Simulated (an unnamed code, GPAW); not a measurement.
**Work function of a 3-layer slab of Pd(100) at several levels**

Aim: the work function of both faces of a 3-layer slab of Pd(100), and its spread over functionals and bases.

Method: GPAW, PAW setups; slab in vacuum, in the first sound run; inputs show where later runs differ, in GPAW 26.7.0 and the unnamed code.

### Step 1. The structure

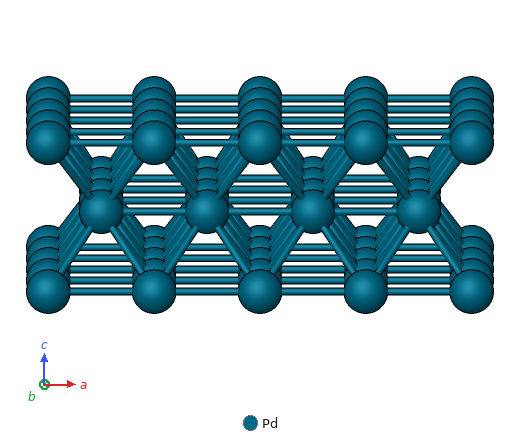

The cell as given, nearly edge on (palladium blue). 4×4×1 cells are drawn. Some periodic images of atoms are drawn too.

The cell holds 3 atoms: 3 Pd. Its edges and angles: a = 2.751 Å, b = 2.751 Å, c = 17.890 Å, α = 90.0°, β = 90.0°, γ = 90.0°. Vacuum lies along c.

### Step 2. Relaxing the atoms

The atoms are relaxed first, since the surface dipole, and with it the work function, follows the positions of the outer layers. The lowest 1 atoms are held at bulk positions and keep their forces.

The input, run.py:

```python
import json
import numpy as np
from ase import Atoms
from ase.constraints import FixAtoms
from ase.optimize import BFGS
from gpaw import GPAW, PW

slab = Atoms(
    ['Pd', 'Pd', 'Pd'],
    positions=[
        [0.00000, 0.00000, 7.00000],
        [1.37532, 1.37532, 8.94500],
        [0.00000, 0.00000, 10.89000]],
    cell=[[2.75065, 0.0, 0.0], [0.0, 2.75065, 0.0], [0.0, 0.0, 17.89]],
    pbc=[True, True, False])

slab.calc = GPAW(mode=PW(400), xc='PBE', kpts={'size': (11, 11, 1), 'gamma': True},
                 occupations={'name': 'fermi-dirac', 'width': 0.1}, nbands='160%',
                 convergence={'density': 0.0001}, maxiter=200,
                 poissonsolver={'dipolelayer': 'xy'},
                 symmetry={'tolerance': 1e-3, 'extra_ids': [1, 0, 0]}, txt='slab.txt')
result = {}
slab.set_constraint(FixAtoms([0]))
path = []
opt = BFGS(slab, maxstep=0.2)
opt.attach(lambda: path.append((slab.get_potential_energy(), slab.positions.tolist(), slab.get_forces().tolist())))
result['relaxed'] = bool(opt.run(fmax=0.05, steps=30))
result['path'] = path
energy = slab.get_potential_energy()
fermi = slab.calc.get_fermi_level()
v = slab.calc.get_electrostatic_potential().mean((0, 1)) - fermi
n = slab.calc.get_pseudo_density().mean((0, 1))
L = slab.cell[2, 2]
z = np.arange(len(v)) * L / len(v)
low, high = slab.positions[:, 2].min(), slab.positions[:, 2].max()
below, above = np.interp([low - 4.8, high + 4.8], z, v)
slopes = [np.interp(x, z, np.gradient(v, z)) for x in (low - 4.8, high + 4.8)]
eps = np.array([[slab.calc.get_eigenvalues(k, s) for k in range(len(slab.calc.get_ibz_k_points()))]
                for s in range(slab.calc.get_number_of_spins())]) - fermi
top, bottom = eps[eps < 0].max(), eps[eps > 0].min()
dipole = slab.get_dipole_moment()[2]
print(f'energy {energy:.4f} eV, Fermi level {fermi:.4f} eV, dipole {dipole:.5f} e A')
print(f'potential 4.8 A off the faces, from the Fermi level: lower {below:.4f} eV, upper {above:.4f} eV')
print(f'slope of the potential there: lower {slopes[0]:.5f}, upper {slopes[1]:.5f} eV/A')
print(f'nearest levels on the mesh: {top:.4f} and {bottom:.4f} eV')
print('magnetic moment', round(slab.get_magnetic_moment(), 3))
result.update(energy=energy, fermi=fermi, dipole=dipole, below=below, above=above, slopes=slopes, edges=[top, bottom],
              z=z.tolist(), v=v.tolist(), n=n.tolist(), positions=slab.positions.tolist(),
              forces=slab.get_forces(apply_constraint=False).tolist(), moments=slab.get_magnetic_moments().tolist())
json.dump(result, open('result.json', 'w'))
```

The run is started by

```bash
$ OMP_NUM_THREADS=1 OPENBLAS_NUM_THREADS=1 python run.py
```

Output:

```text
Step          Energy          fmax
BFGS:    0      -10.173865        0.182271
BFGS:    1      -10.174324        0.170378
BFGS:    2      -10.177613        0.178605
BFGS:    3      -10.177997        0.144627
BFGS:    4      -10.178890        0.059813
BFGS:    5      -10.179603        0.052404
BFGS:    6      -10.180152        0.005509
energy -10.0799 eV, Fermi level -0.3116 eV, dipole 0.00006 e A
potential 4.8 A off the faces, from the Fermi level: lower 5.0864 eV, upper 5.0871 eV
slope of the potential there: lower -0.00039, upper 0.00043 eV/A
nearest levels on the mesh: -0.0184 and 0.0009 eV
magnetic moment 0.0
```

Run time: 3.9 min. Hardware: 1 thread of Arm Neoverse V2, shared host; peak memory 0.19 GiB.

The steps of the relaxation:

| step | energy less that of the first step (eV) | largest force (eV/Å) |
| --- | --- | --- |
| 1 | 0.0000 | 0.1823 |
| 2 | -0.0004 | 0.1704 |
| 3 | -0.0036 | 0.1786 |
| 4 | -0.0040 | 0.1446 |
| 5 | -0.0049 | 0.0598 |
| 6 | -0.0056 | 0.0524 |
| 7 | -0.0061 | 0.0055 |

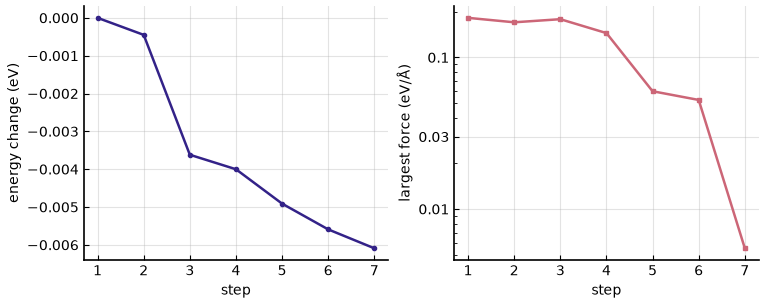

Energy and largest force along the relaxation.

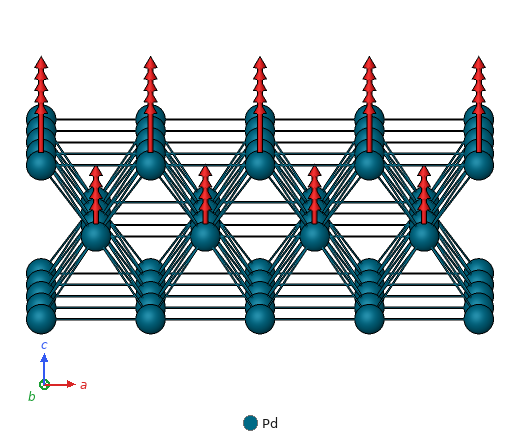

Displacements in the relaxation, exaggerated; the longest in the cell stands for 0.07 Å. 4×4×1 cells are drawn. Some periodic images of atoms are drawn too.

The atoms that moved most (Å):

| atom | dx | dy | dz | length |
| --- | --- | --- | --- | --- |
| Pd3 | 0.000 | 0.000 | 0.070 | 0.070 |
| Pd2 | 0.000 | 0.000 | 0.036 | 0.036 |

The relaxed structure:

```xyz
3
Lattice="2.7506 0.0000 0.0000 0.0000 2.7506 0.0000 0.0000 0.0000 17.8900" Properties=species:S:1:pos:R:3
Pd    0.0000    0.0000    7.0000
Pd    1.3753    1.3753    8.9808
Pd    0.0000    0.0000   10.9602
```

This step gave:

```yaml
dipole_along_the_normal: 6.30e-5 e·Å
levels_nearest_the_fermi_level_on_the_mesh: -0.01841, 8.66e-4 eV from the Fermi level
upper_work_function: 5.087 eV
lower_work_function: 5.086 eV
```

The electrostatic potential energy of an electron (without an applied field's), less the Fermi level, planar mean by z:

| z (Å) | electrostatic potential energy of an electron (without an applied field's), less the Fermi level, planar mean (eV) |
| --- | --- |
| 0 | 5.09 |
| 2 | 5.09 |
| 4 | 5.07 |
| 6 | 1.79 |
| 8 | -0.738 |
| 10 | -0.751 |
| 12 | 2.14 |
| 14 | 5.07 |
| 16 | 5.09 |

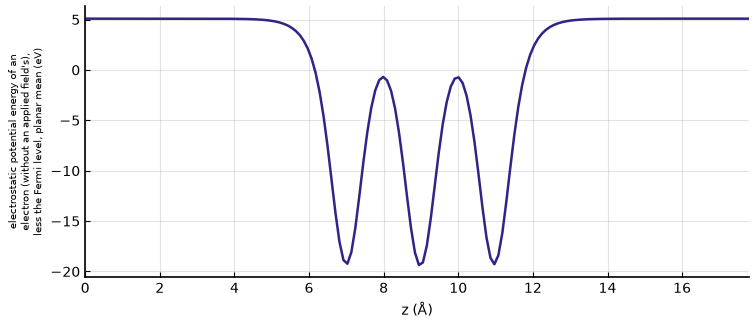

Electrostatic potential energy of an electron (without an applied field's), less the Fermi level, planar mean, plotted against z.

The pseudo valence density, planar mean oscillates, so the rows of the table below give means over windows of 2 Å about each position, cut where the curve ends. Its maxima inside the range that stand out by 2 % of the span (Å: e/Å³): 7.0: 2.39, 8.9: 2.40, 10.9: 2.27. Its minima: 8.1: 0.346, 10.0: 0.339.

Table of pseudo valence density, planar mean by z; means over each step:

| z (Å) | pseudo valence density, planar mean (e/Å³) |
| --- | --- |
| 2 | 8.6e-6 |
| 4 | 0.00169 |
| 6 | 0.529 |
| 8 | 1.08 |
| 10 | 1.08 |
| 12 | 0.483 |
| 14 | 0.00146 |
| 16 | 7.9e-6 |

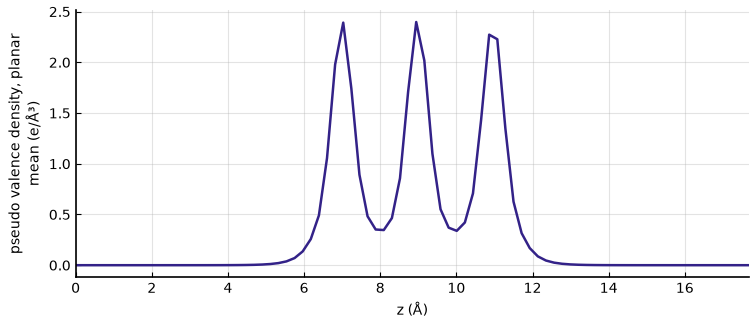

Pseudo valence density, planar mean against z.

The relaxation lowered the energy of the cell by 0.00609 eV (energies extrapolated to zero smearing; the optimiser's log prints free energies). The largest force left on a free atom is 0.0055 eV/Å.

### Step 3. The slab's potential

With the geometry fixed, the planar mean of the potential gives the vacuum level on each side.

run.py, as its differences from that of step 2:

```diff
@@ -3,4 +3,2 @@
 from ase import Atoms
-from ase.constraints import FixAtoms
-from ase.optimize import BFGS
 from gpaw import GPAW, PW
@@ -11,4 +9,4 @@
         [0.00000, 0.00000, 7.00000],
-        [1.37532, 1.37532, 8.94500],
-        [0.00000, 0.00000, 10.89000]],
+        [1.37532, 1.37532, 8.98077],
+        [-0.00000, 0.00000, 10.96019]],
     cell=[[2.75065, 0.0, 0.0], [0.0, 2.75065, 0.0], [0.0, 0.0, 17.89]],
@@ -18,12 +16,6 @@
                  occupations={'name': 'fermi-dirac', 'width': 0.1}, nbands='160%',
-                 convergence={'density': 0.0001}, maxiter=200,
+                 convergence={'density': 1e-05}, maxiter=200,
                  poissonsolver={'dipolelayer': 'xy'},
-                 symmetry={'tolerance': 1e-3, 'extra_ids': [1, 0, 0]}, txt='slab.txt')
+                 symmetry={'tolerance': 1e-3}, txt='slab.txt')
 result = {}
-slab.set_constraint(FixAtoms([0]))
-path = []
-opt = BFGS(slab, maxstep=0.2)
-opt.attach(lambda: path.append((slab.get_potential_energy(), slab.positions.tolist(), slab.get_forces().tolist())))
-result['relaxed'] = bool(opt.run(fmax=0.05, steps=30))
-result['path'] = path
 energy = slab.get_potential_energy()
```

Output:

```text
energy -10.0799 eV, Fermi level -0.3118 eV, dipole -0.00000 e A
potential 4.8 A off the faces, from the Fermi level: lower 5.0867 eV, upper 5.0872 eV
slope of the potential there: lower -0.00037, upper 0.00041 eV/A
nearest levels on the mesh: -0.0184 and 0.0008 eV
magnetic moment 0.0
```

The job ended after 43 s (1 thread; peak memory 0.18 GiB).

Numbers from this step:

* dipole along the normal: -4.41e-6 e·Å
* levels nearest the Fermi level on the mesh: -0.01842, 8.48e-4 eV from the Fermi level
* lower work function: 5.087 eV

The electrostatic potential energy of an electron (without an applied field's), less the Fermi level, planar mean by z:

| z (Å) | electrostatic potential energy of an electron (without an applied field's), less the Fermi level, planar mean (eV) |
| --- | --- |
| 0 | 5.09 |
| 1 | 5.09 |
| 2 | 5.09 |
| 3 | 5.09 |
| 4 | 5.07 |
| 5 | 4.87 |
| 6 | 1.79 |
| 7 | -19.1 |
| 8 | -0.738 |
| 9 | -19.2 |
| 10 | -0.751 |
| 11 | -19.0 |
| 12 | 2.14 |
| 13 | 4.89 |
| 14 | 5.07 |
| 15 | 5.09 |
| 16 | 5.09 |
| 17 | 5.09 |

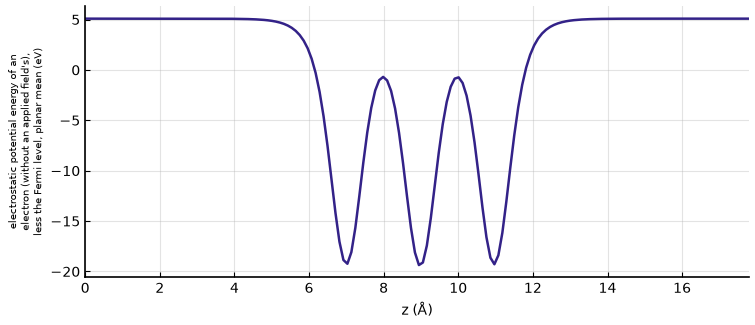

Electrostatic potential energy of an electron (without an applied field's), less the Fermi level, planar mean, plotted against z.

The pseudo valence density, planar mean oscillates, so the rows of the table below give means over windows of 2 Å about each position, cut where the curve ends. Its maxima inside the range that stand out by 2 % of the span (Å: e/Å³): 7.0: 2.39, 8.9: 2.40, 10.9: 2.27. Its minima: 8.1: 0.346, 10.0: 0.339.

The pseudo valence density, planar mean by z; means over each step:

| z (Å) | pseudo valence density, planar mean (e/Å³) |
| --- | --- |
| 2 | 8.6e-6 |
| 4 | 0.00169 |
| 6 | 0.529 |
| 8 | 1.08 |
| 10 | 1.08 |
| 12 | 0.483 |
| 14 | 0.00146 |
| 16 | 7.9e-6 |

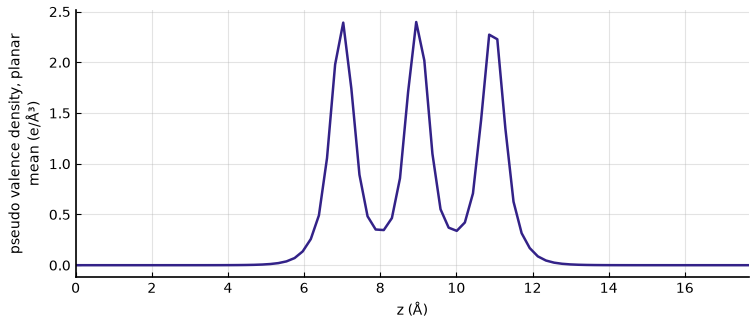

Pseudo valence density, planar mean against z.

The potential is flat to 4.1e-4 eV/Å where it is read, so the vacuum is wide enough.

### Step 4. Self-consistent run: xc = "LDA"

The same geometry under LDA, to see how far the functional moves the levels against the vacuum.

run.py, as its differences from that of step 3:

```diff
@@ -14,3 +14,3 @@
 
-slab.calc = GPAW(mode=PW(400), xc='PBE', kpts={'size': (11, 11, 1), 'gamma': True},
+slab.calc = GPAW(mode=PW(400), xc='LDA', kpts={'size': (11, 11, 1), 'gamma': True},
                  occupations={'name': 'fermi-dirac', 'width': 0.1}, nbands='160%',
```

Output:

```text
energy -13.4015 eV, Fermi level -0.6927 eV, dipole -0.00001 e A
potential 4.8 A off the faces, from the Fermi level: lower 5.4939 eV, upper 5.4946 eV
slope of the potential there: lower -0.00028, upper 0.00032 eV/A
nearest levels on the mesh: -0.0373 and 0.0025 eV
magnetic moment 0.0
```

Run time: 41 s. Hardware: 1 thread; peak memory 0.18 GiB.

This step gave:

| Quantity | Value |
| --- | --- |
| dipole along the normal | -1.24e-5 e·Å |
| levels nearest the Fermi level on the mesh | -0.03728, 0.002476 eV from the Fermi level |
| upper work function | 5.495 eV |
| lower work function | 5.494 eV |

Electrostatic potential energy of an electron (without an applied field's), less the Fermi level, planar mean against z:

| z (Å) | electrostatic potential energy of an electron (without an applied field's), less the Fermi level, planar mean (eV) |
| --- | --- |
| 0 | 5.49 |
| 2 | 5.49 |
| 4 | 5.48 |
| 6 | 2.18 |
| 8 | -0.328 |
| 10 | -0.341 |
| 12 | 2.53 |
| 14 | 5.48 |
| 16 | 5.49 |

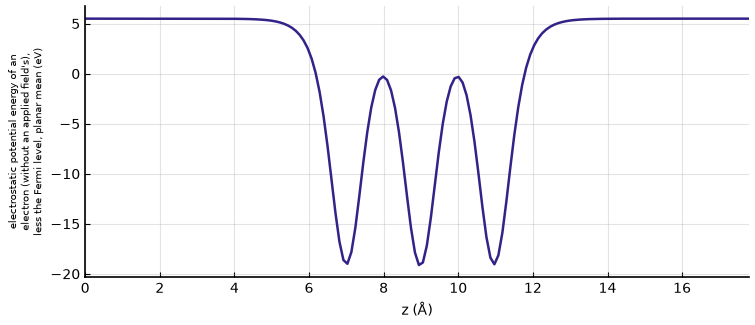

Electrostatic potential energy of an electron (without an applied field's), less the Fermi level, planar mean against z.

The pseudo valence density, planar mean oscillates, so the rows of the table below give means over windows of 2 Å about each position, cut where the curve ends. Its maxima inside the range that stand out by 2 % of the span (Å: e/Å³): 7.0: 2.39, 8.9: 2.39, 10.9: 2.27. Its minima: 8.1: 0.350, 10.0: 0.342.

Table of pseudo valence density, planar mean by z; means over each step:

| z (Å) | pseudo valence density, planar mean (e/Å³) |
| --- | --- |
| 2 | 7.0e-6 |
| 4 | 0.00167 |
| 6 | 0.529 |
| 8 | 1.08 |
| 10 | 1.08 |
| 12 | 0.483 |
| 14 | 0.00145 |
| 16 | 6.5e-6 |

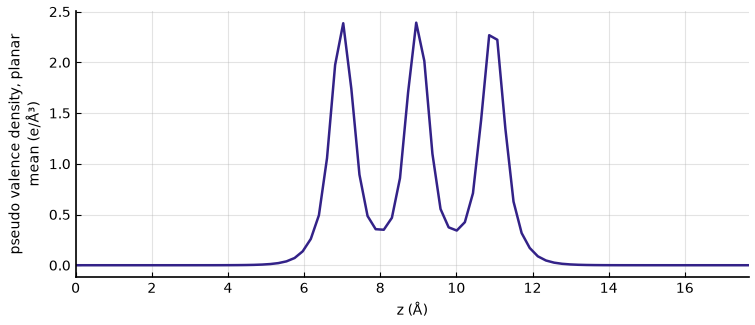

Pseudo valence density, planar mean against z.

Force by atom:

| atom | x (eV/Å) | y (eV/Å) | z (eV/Å) | size |
| --- | --- | --- | --- | --- |
| Pd1 | 0.000 | 0.000 | 0.733 | 0.733 |
| Pd2 | 0.000 | 0.000 | -0.005 | 0.005 |
| Pd3 | 0.000 | 0.000 | -0.725 | 0.725 |

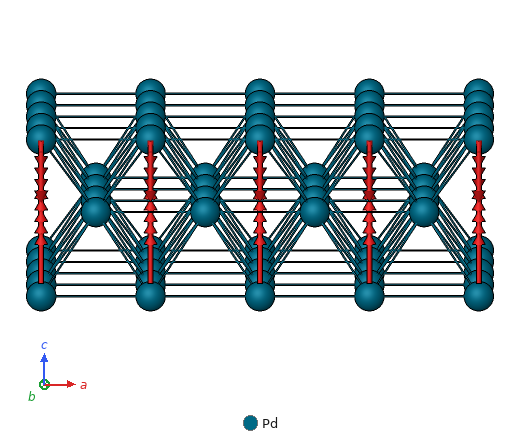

Force as arrows, the longest 0.733 eV/Å. 4×4×1 cells are drawn. Some periodic images of atoms are drawn too.

The upper face's work function is 5.495 eV, against 5.087 eV in the first plane-wave PBE run at this geometry.

### Step 5. Self-consistent run: xc = "RPBE"

The same geometry under RPBE, to see how far the functional moves the levels against the vacuum.

run.py, as its differences from that of step 4:

```diff
@@ -14,3 +14,3 @@
 
-slab.calc = GPAW(mode=PW(400), xc='LDA', kpts={'size': (11, 11, 1), 'gamma': True},
+slab.calc = GPAW(mode=PW(400), xc='RPBE', kpts={'size': (11, 11, 1), 'gamma': True},
                  occupations={'name': 'fermi-dirac', 'width': 0.1}, nbands='160%',
```

Output:

```text
energy -8.4291 eV, Fermi level -0.1524 eV, dipole -0.00004 e A
potential 4.8 A off the faces, from the Fermi level: lower 4.8974 eV, upper 4.8987 eV
slope of the potential there: lower -0.00044, upper 0.00048 eV/A
nearest levels on the mesh: -0.0001 and 0.0057 eV
magnetic moment 0.0
```

Run time: 46 s. Hardware: 1 thread; peak memory 0.18 GiB.

This step gave:

```yaml
dipole_along_the_normal: -3.93e-5 e·Å
levels_nearest_the_fermi_level_on_the_mesh: -9.35e-5, 0.005713 eV from the Fermi level
upper_work_function: 4.899 eV
lower_work_function: 4.897 eV
```

Table of electrostatic potential energy of an electron (without an applied field's), less the Fermi level, planar mean by z:

| z (Å) | electrostatic potential energy of an electron (without an applied field's), less the Fermi level, planar mean (eV) |
| --- | --- |
| 0 | 4.90 |
| 2 | 4.90 |
| 4 | 4.88 |
| 6 | 1.63 |
| 8 | -0.861 |
| 10 | -0.875 |
| 12 | 1.98 |
| 14 | 4.88 |
| 16 | 4.90 |

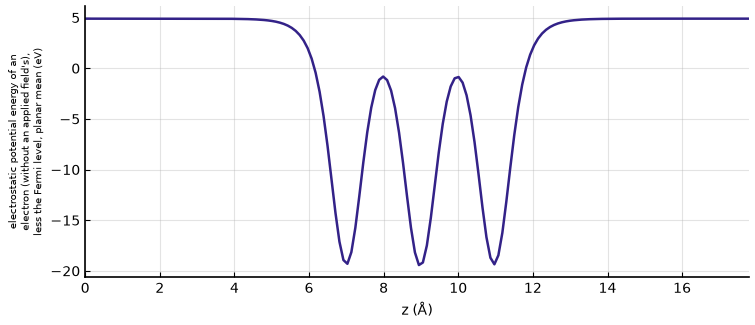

Electrostatic potential energy of an electron (without an applied field's), less the Fermi level, planar mean, plotted against z.

The upper face's work function is 4.899 eV, against 5.087 eV in the first plane-wave PBE run at this geometry.

### Step 6. OptPBE vdW: xc = "optPBE-vdW"

The same geometry under optPBE-vdW, to see how far the functional moves the levels against the vacuum (the van der Waals functionals take revPBE setups).

run.py, as its differences from that of step 5:

```diff
@@ -14,3 +14,3 @@
 
-slab.calc = GPAW(mode=PW(400), xc='RPBE', kpts={'size': (11, 11, 1), 'gamma': True},
+slab.calc = GPAW(mode=PW(400), xc='optPBE-vdW', kpts={'size': (11, 11, 1), 'gamma': True},
                  occupations={'name': 'fermi-dirac', 'width': 0.1}, nbands='160%',
```

Output:

```text
energy -53.5672 eV, Fermi level -0.4373 eV, dipole -0.00007 e A
potential 4.8 A off the faces, from the Fermi level: lower 5.2692 eV, upper 5.2714 eV
slope of the potential there: lower -0.00059, upper 0.00066 eV/A
nearest levels on the mesh: -0.0023 and 0.0042 eV
magnetic moment 0.0
```

It took 48 s on 1 thread; peak memory 0.28 GiB.

Numbers from this step:

```
dipole along the normal                    : -7.43e-5 e·Å
levels nearest the Fermi level on the mesh : -0.002264, 0.004236 eV from the Fermi level
upper work function                        : 5.271 eV
lower work function                        : 5.269 eV
```

The upper face's work function is 5.271 eV, against 5.087 eV in the first plane-wave PBE run at this geometry.

### Step 7. Real-space grid: mode = "fd"

A real-space grid is a second complete basis, so it checks the plane-wave result.

run.py, as its differences from that of step 6:

```diff
@@ -3,3 +3,3 @@
 from ase import Atoms
-from gpaw import GPAW, PW
+from gpaw import GPAW
 
@@ -14,3 +14,3 @@
 
-slab.calc = GPAW(mode=PW(400), xc='optPBE-vdW', kpts={'size': (11, 11, 1), 'gamma': True},
+slab.calc = GPAW(mode='fd', h=0.18, xc='PBE', kpts={'size': (11, 11, 1), 'gamma': True},
                  occupations={'name': 'fermi-dirac', 'width': 0.1}, nbands='160%',
```

Output:

```text
energy -10.2504 eV, Fermi level -5.0857 eV, dipole -0.00001 e A
potential 4.8 A off the faces, from the Fermi level: lower 5.0855 eV, upper 5.0857 eV
slope of the potential there: lower -0.00035, upper 0.00035 eV/A
nearest levels on the mesh: -0.0189 and 0.0006 eV
magnetic moment 0.0
```

The job ended after 5 min (1 thread; peak memory 0.7 GiB).

This step gave:

- dipole along the normal: -5.42e-6 e·Å
- levels nearest the Fermi level on the mesh: -0.01894, 6.49e-4 eV from the Fermi level
- upper work function: 5.086 eV
- lower work function: 5.086 eV

The upper face's work function is 5.086 eV, against 5.087 eV in the first plane-wave PBE run at this geometry.

[end of part 1 of 2]

[Logs are printed without paths, hosts, clocks, repeated set-up lines and the standing remarks that a program may print on its own settings, such as how far it seeks lower states.]

[Hosts, paths, dates, database ids (printed as entryN), source tags and the programs' standing remarks are cut or masked in the printed files.]
